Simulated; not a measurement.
## Single-point calculation of BeBiC

BeBiC (Pmmm, 12 atoms in the cell), computed with DFT PBE, scalar-relativistic, plane waves, PAW, no spin polarisation.

The structure was made by a generator, so it may or may not be a known phase.

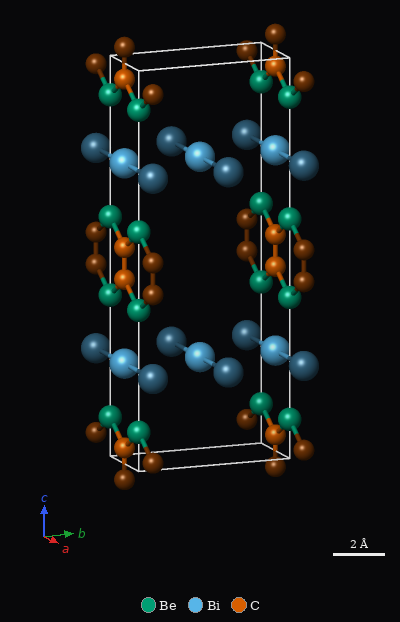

The input geometry (ball-and-stick view of the cell of the calculation, seen slightly off an axis; neighbours outside the cell are drawn fainter). An atom can appear more than once, as a periodic image.

Key numbers:

- outcome: converged
- space group (tolerance 0.01 Å): Pmmm (47)
- electrons treated: 84
- free energy: −50951.8637 eV
- Fermi energy: 4.280 eV
- gap on the k-point mesh: none (metallic)
- pressure: −0.10 GPa
- largest force (length of the vector): 0.031 eV/Å
- hardware: 1 thread of Intel Xeon @ 2.70GHz, 189 GiB of memory available, shared host
- wall time: 34 s
- peak memory: 0.75 GiB

Spin–orbit coupling is left out, which matters for Bi.

Input:
```yaml
crystal:
  lattice:
    - [3.053515265, 0.0, 0.0]
    - [0.0, 6.4680570963, 0.0]
    - [0.0, 0.0, 16.3283128268]
  atoms:
    - { symbol: Be, position: [0.0, 0.0, 0.097862991] }
    - { symbol: Be, position: [0.0, 0.0, 0.597862991] }
    - { symbol: Be, position: [0.0, 0.0, 0.402137009] }
    - { symbol: Be, position: [0.0, 0.0, 0.902137009] }
    - { symbol: Bi, position: [0.5, 0.0, 0.25] }
    - { symbol: Bi, position: [0.5, 0.0, 0.75] }
    - { symbol: Bi, position: [0.5, 0.5, 0.25] }
    - { symbol: Bi, position: [0.5, 0.5, 0.75] }
    - { symbol: C, position: [0.5, 0.0, 0.0398912784] }
    - { symbol: C, position: [0.5, 0.0, 0.5398912784] }
    - { symbol: C, position: [0.5, 0.0, 0.4601087216] }
    - { symbol: C, position: [0.5, 0.0, 0.9601087216] }
basis:
  ecutwfc: 420
kpoints:
  mp_grid: { grid: [8, 4, 2] }
hamiltonian:
  xc: pbe
scf:
  occupations: { method: gaussian, width: 0.2 }
  lower_state_search: "off"
output:
  forces: true
  stress: true
  eigenvalues: true
```

Command:
```bash
dft run input.yaml --threads 1 --pin off --max-ram 2560MiB --backend cpu --events-out ev --progress --plain --runs-dir out
```

The program's output:
```
Engine: dft, x86_64-unknown-linux-gnu
Pseudopotentials: kind: paw
Pseudopotential: Be, paw, valence charge 2, recommended cutoff 420 eV (normal), Be.paw
Pseudopotential: Bi, paw, valence charge 15, recommended cutoff 420 eV (normal), Bi.paw
Pseudopotential: C, paw, valence charge 4, recommended cutoff 420 eV (normal), C.paw
Functional definition: PBE
  parameter kappa = 0.804
  parameter beta = 0.06672455060314922
  exchange = pbe_x(kappa = kappa, mu = beta*pi^2/3)
  correlation = pbe_c(beta = beta)
Crystal: 12 atoms, lattice volume = 322.489 Å³
Basis set: ecut = 420 eV, 6253 PW (Γ), exchange–correlation on 48×90×240 points (8 copies of the dense FFT grid, shifted against one another)
Bands: 54, of which v1, the nominal top of the filled ones, is band 42 counted from 1 (41 counted from 0)
Symmetry: 16 space group operations
Space group: Pmmm (ITA 47), of the structure as read, at distance tolerance 6.9e-5 Å
k-points: 30 of 64
Non-local potential: Be, projectors of the file, l = 0: 2, l = 1: 2, l = 2: 1
Non-local potential: Bi, projectors of the file, l = 0: 2, l = 1: 2, l = 2: 2, l = 3: 2
Non-local potential: C, projectors of the file, l = 0: 2, l = 1: 2, l = 2: 1
PAW form: soft (Blöchl's): semilocal exchange-correlation on the pseudo side does not see the compensation charge
PAW one-centre angular grid: Be, 110 points (default); XC on 64 Gauss nodes
PAW one-centre angular grid: Bi, 590 points (default); XC on 64 Gauss nodes
PAW one-centre angular grid: C, 110 points (default); XC on 64 Gauss nodes
Initial density: superposition of atomic densities (neutral atoms: chi_scale 0, normalization atom), corrected by the library's trained network
Initial wavefunctions: pseudopotential atomic-orbital guess
Functional: x = pbe(κ = 0.804, μ = 0.2195149727645171), c = pbe(β = 0.06672455060314922)
SCF iter   1: F=—  HF=-50951.882092 eV  |F-HF|=—  |Δ(HF+E_count)|=         —  Δρ=4.65e-3  dr2=1.88e-1  ethr=1.77e-3  ⟨swp⟩=8.2  Hψ=7433  notcnv=0
preconditioner: auto → LDOS  [metal: Δε(μ)=0.025 eV  Ē_g=8.148 eV  σ=0.200 eV  W_gap=0.07  n_scr=48 (ndim 8)  ℏωp=13.7 eV  f_vac=0.220  D(μ)=2.94/eV (n_scr^D=16)  β→1.0]
SCF iter   2: F=—  HF=-50951.871588 eV  |F-HF|=—  |Δ(HF+E_count)|=   1.05e-2  Δρ=1.77e-3  dr2=3.98e-2  ethr=2.24e-4  ⟨swp⟩=2.0  Hψ=2372  notcnv=0  defer=41
SCF iter   3: F=—  HF=-50951.864122 eV  |F-HF|=—  |Δ(HF+E_count)|=   7.47e-3  Δρ=4.52e-4  dr2=2.50e-3  ethr=4.74e-5  ⟨swp⟩=2.0  Hψ=2016  notcnv=0  defer=41
SCF iter   4: F=—  HF=-50951.863708 eV  |F-HF|=—  |Δ(HF+E_count)|=   4.14e-4  Δρ=1.01e-4  dr2=4.73e-5  ethr=2.98e-6  ⟨swp⟩=2.0  Hψ=2117  notcnv=0  defer=40
SCF iter   5: F=—  HF=-50951.863713 eV  |F-HF|=—  |Δ(HF+E_count)|=   5.37e-6  Δρ=2.96e-5  dr2=4.43e-6  ethr=5.63e-8  ⟨swp⟩=2.4  Hψ=2567  notcnv=0  defer=33
SCF iter   6: F=—  HF=-50951.863715 eV  |F-HF|=—  |Δ(HF+E_count)|=   2.14e-6  Δρ=6.36e-6  dr2=1.64e-7  ethr=5.28e-9  ⟨swp⟩=2.0  Hψ=2601  notcnv=0  defer=33
SCF iter   7: F=-50951.863715 eV  HF=-50951.863715 eV  |F-HF|=6.91e-10  |Δ(HF+E_count)|=   1.60e-7  Δρ=1.18e-6  dr2=7.25e-9  ethr=1.19e-10  ⟨swp⟩=12.1  Hψ=8647  notcnv=0
SCF 1 converged in 7 iterations: F = -50951.863715 eV  dr2 = 7.25e-9
  greatest PAW one-centre occupation: 0.988 electrons in one spin orbital (limit 2), on the Bi atom at site 5 (counted from 0), in its partial waves of l = 2
SCF converged after 7 iterations
Free energy (F): -50951.863715 eV
Harris-Foulkes:  -50951.863715 eV  (|F-HF|=6.91e-10)
Internal energy: -50951.798752 eV  (E = F + TS)
E sigma→0 (E₀):  -50951.831234 eV
Entropy (-TS):   -0.064963 eV (-5.414 meV/atom)
Fermi energy:    4.279941 eV
--- Per-component energies (eV) ---
  E_band       = -801.751636
  E_kinetic    = 1625.470320
  E_local      = -10653.486509  (includes V_loc(G=0)·N_el)
  E_nonlocal   = 2369.884023
  E_hartree    = 3956.812812
  E_xc         = -863.968220
  E_vxc        = -881.566023  (∫ρ·V_xc dr)
  E_paw        = -43287.310095  (= ΣΔE_a)
  E_vpaw       = -1175.679867  (= ΣTr[D̂ρ^β])
  E_aug_tail   = -0.001712  (compensation charges beyond the density's cutoff)
  E_ewald      = -4099.199372
  E_smearing   = -0.064963  (= −TS)
  E_closure    = 0.000000  (closes the sum)
  Σ components = -50951.863715   (vs F -50951.863715, Δ=0.00e0)
--- Forces (eV/Å), atoms counted from 1 ---
  atom   1  Be     0.00000000     0.00000000     0.00894255
  atom   2  Be     0.00000000     0.00000000     0.00894255
  atom   3  Be     0.00000000    -0.00000000    -0.00894255
  atom   4  Be     0.00000000    -0.00000000    -0.00894255
  atom   5  Bi     0.00000000     0.00000000     0.00000000
  atom   6  Bi     0.00000000     0.00000000     0.00000000
  atom   7  Bi     0.00000000     0.00000000     0.00000000
  atom   8  Bi     0.00000000     0.00000000     0.00000000
  atom   9  C     -0.00000000     0.00000000     0.03102356
  atom  10  C     -0.00000000     0.00000000     0.03102356
  atom  11  C      0.00000000    -0.00000000    -0.03102356
  atom  12  C      0.00000000    -0.00000000    -0.03102356
  max |Σ_I F_I| component: 1.39e-17 eV/Å
--- Stress (GPa, compression-positive) ---
       -0.378375      -0.000000       0.000000
       -0.000000       0.601308       0.000000
        0.000000       0.000000      -0.509008
  P = ⅓ Tr σ = -0.0954 GPa (-0.954 kbar)
--- Band table (eV; the first three rows and the last of 30) ---
  k-point 0: bands = ["-18.8514", "-18.8514", "-18.7193", "-18.7193", "-18.5326", "-18.5325", "-18.4764", "-18.4764", "-18.4514", "-18.4514", "-18.4023", "-18.4023", "-18.3441", "-18.3441", "-18.3156", "-18.3156", "-18.3046", "-18.3046", "-18.3039", "-18.3039", "-10.0625", "-10.0529", "-8.4805", "-8.4510", "-6.5406", "-6.5198", "-3.7170", "-3.3011", "-1.4559", "-0.3581", "-0.2689", "-0.2561", "0.6157", "0.8065", "0.8783", "1.5052", "1.5109", "1.9705", "3.1412", "3.2389", "4.4363", "5.0149", "5.7738", "5.8409", "6.4296", "6.9121", "6.9673", "7.7662", "7.9283", "8.0628", "8.5304", "9.0665", "9.3279", "9.4312"]
  k-point 1: bands = ["-18.8514", "-18.8514", "-18.7193", "-18.7193", "-18.5326", "-18.5326", "-18.4764", "-18.4764", "-18.4514", "-18.4514", "-18.4023", "-18.4023", "-18.3441", "-18.3441", "-18.3156", "-18.3156", "-18.3046", "-18.3046", "-18.3039", "-18.3039", "-10.0578", "-10.0578", "-8.4658", "-8.4658", "-6.5305", "-6.5305", "-3.5348", "-3.5348", "-0.9407", "-0.9407", "-0.3168", "-0.3168", "0.7128", "0.7128", "1.5081", "1.5081", "1.5379", "1.5379", "3.1706", "3.1706", "4.6899", "4.6899", "5.8068", "5.8068", "6.7156", "6.7156", "7.4780", "7.4780", "8.0841", "8.0841", "8.2017", "8.2017", "9.5715", "9.5715"]
  k-point 2: bands = ["-18.8401", "-18.8401", "-18.7196", "-18.7196", "-18.5094", "-18.5093", "-18.4660", "-18.4660", "-18.4449", "-18.4449", "-18.4023", "-18.4022", "-18.3548", "-18.3547", "-18.3389", "-18.3389", "-18.3223", "-18.3222", "-18.3040", "-18.3040", "-10.0613", "-10.0527", "-8.2961", "-8.2662", "-6.9440", "-6.9275", "-3.7114", "-3.3052", "-1.4268", "-0.2577", "0.3202", "0.5625", "0.6617", "0.9846", "1.0474", "1.5054", "1.5110", "2.0847", "2.6615", "2.9595", "4.7772", "4.8727", "5.7753", "5.8252", "5.8411", "6.1834", "6.5117", "7.0653", "7.5538", "7.8600", "8.7528", "9.2334", "9.5794", "9.6598"]
  k-point 29: bands = ["-18.6114", "-18.6114", "-18.5738", "-18.5738", "-18.5066", "-18.5066", "-18.4925", "-18.4925", "-18.4516", "-18.4516", "-18.4348", "-18.4348", "-18.3747", "-18.3747", "-18.3481", "-18.3481", "-18.3078", "-18.3078", "-18.1983", "-18.1983", "-9.2607", "-9.2607", "-5.1507", "-5.1507", "-4.8586", "-4.8586", "-2.7382", "-2.7382", "-1.9772", "-1.9772", "-0.3838", "-0.3838", "-0.1280", "-0.1280", "0.4669", "0.4669", "1.8971", "1.8971", "2.8980", "2.8980", "4.9691", "4.9691", "5.1889", "5.1889", "5.5704", "5.5704", "5.6174", "5.6174", "5.7469", "5.7469", "7.0655", "7.0655", "7.8261", "7.8261"]
```
